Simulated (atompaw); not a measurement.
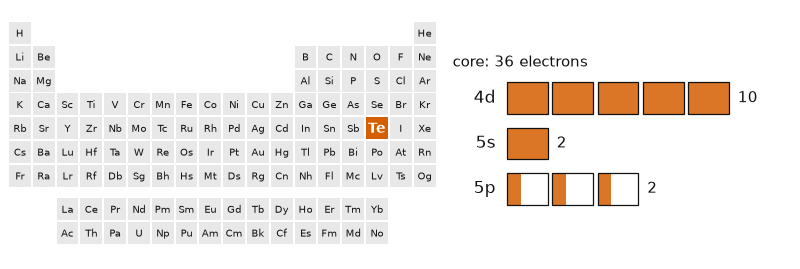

*Left, the place of tellurium in the periodic table; right, the valence shells of the reference configuration: a box for each of the 2l + 1 orbitals, shaded by the share of the shell that is filled, with the electron count at the right.*

# Pseudopotential generation for Te

- system: tellurium (Te, Z = 52), core [Kr], reference valence 4d10 5s2 5p2 (an ion of charge +2), valence charge 16.
- method: PAW (atompaw) potential, LDA (PW92), scalar-relativistic, made with atompaw 4.2.0.5

### What the run reported

```tsv
quantity	value
outcome	ended with an error
hardware	1 CPU thread, shared host
wall time	1.8 s
```

### Diagnosis

The generator stopped with the message “atompaw: The overlap operator has at least one negative eigenvalue!”. In words: the overlap operator built from these waves and projectors is not positive definite.

### Input file
```
Te 52
LDA-PW scalarrelativistic loggrid 1500 logderivrange -6 5 276
5 5 4 0 0 0
5 1 2
0 0 0
c
c
c
c
v
c
c
c
v
c
v
2
1.85 1.35 1.55 1.00
y
-0.5
n
y
-1.3
n
y
-0.7
n
bloechl besselshape
3 0 troulliermartins
```

The lines that ask for output files, and the closing END, are left off the end of the input.

Command:
```bash
atompaw < Te.input > Te.log
```

### Log
```
 Completed calculations for Te (AE)

 Exchange-correlation type: LDA, Perdew-Wang correlation

 Radial integration grid is logarithmic
 r0 =   1.6774151E-04 h =   8.7225585E-03   n =      1500 rmax =   8.0000000E+01

 Scalar relativistic calculation

 AEatom converged in  23 iterations
   nz     =  52.00
   delta  =       1.542439122187E-15

 All Electron Orbital energies:
  n  l      occupancy      energy
  1  0      2.0000000E+00 -2.3235310E+03
  2  0      2.0000000E+00 -3.5760660E+02
  3  0      2.0000000E+00 -7.2281156E+01
  4  0      2.0000000E+00 -1.3486566E+01
  5  0      2.0000000E+00 -2.4305947E+00
  2  1      6.0000000E+00 -3.2135359E+02
  3  1      6.0000000E+00 -6.0495442E+01
  4  1      6.0000000E+00 -9.8250632E+00
  5  1      2.0000000E+00 -1.6601274E+00
  3  2      1.0000000E+01 -4.2622855E+01
  4  2      1.0000000E+01 -4.4899071E+00

 Total energy
   Total                    :   -13575.63364680099039

 ---
 Completed calculations for Te (SC)

 Exchange-correlation type: LDA, Perdew-Wang correlation

 Radial integration grid is logarithmic
 r0 =   1.6774151E-04 h =   8.7225585E-03   n =      1500 rmax =   8.0000000E+01

 Scalar relativistic calculation

 SCatom converged in   3 iterations
   nz     =  52.00
   delta  =       5.278314931039E-17

 Valence Electron Orbital energies:
  n  l      occupancy      energy
   5  0      2.0000000E+00 -2.4305948E+00
   5  1      2.0000000E+00 -1.6601274E+00
   4  2      1.0000000E+01 -4.4899071E+00

 Total energy
   Total                    :   -13575.63364682027895
   Valence                  :     -498.57275525119189

 PAW parameters:
       lmax =            2
         rc =    1.8636110494803002
        irc =         1069
   rc_shape =    1.3613416489803940
    rc_vloc =    1.5516582664203495
    rc_core =    1.0031421081330201
   Vloc: Norm-conserving Troullier-Martins with l= 3;e=   0.0000E+00
   Projector type: Bloechl + Gram-Schmidt ortho.
   Bessel compensation charge shape zeroed at   1.3613E+00

 Number of basis functions     6
 No.   n  nodes  l      Energy         Cp coeff         Occ
  1    5    4    0   -0.2430595E+01 -0.4126319E+02  0.2000000E+01
  2  999    5    0   -0.5000000E+00 -0.2358368E+02  0.0000000E+00
  3    5    3    1   -0.1660127E+01 -0.3623960E+02  0.2000000E+01
  4  999    4    1   -0.1300000E+01 -0.1538601E+02  0.0000000E+00
  5    4    1    2   -0.4489907E+01 -0.7325376E+01  0.1000000E+02
  6  999    2    2   -0.7000000E+00 -0.8478095E+01  0.0000000E+00

 Eigenvalues of overlap operator (in the basis of projectors):
    1       -1.57893415E-01
    2        1.05079428E-03
    3        4.36049258E-01
    4        5.66109225E-01
    5        2.46849341E+00
    6        5.12143756E+00

The overlap operator has at least one negative eigenvalue!
It might be not positive definite...
Program is stopping.
This probably means that your projectors are too similar
or that your PAW basis is incomplete.
Advice: try to change your input parameters (f.i. : reference energies).
```
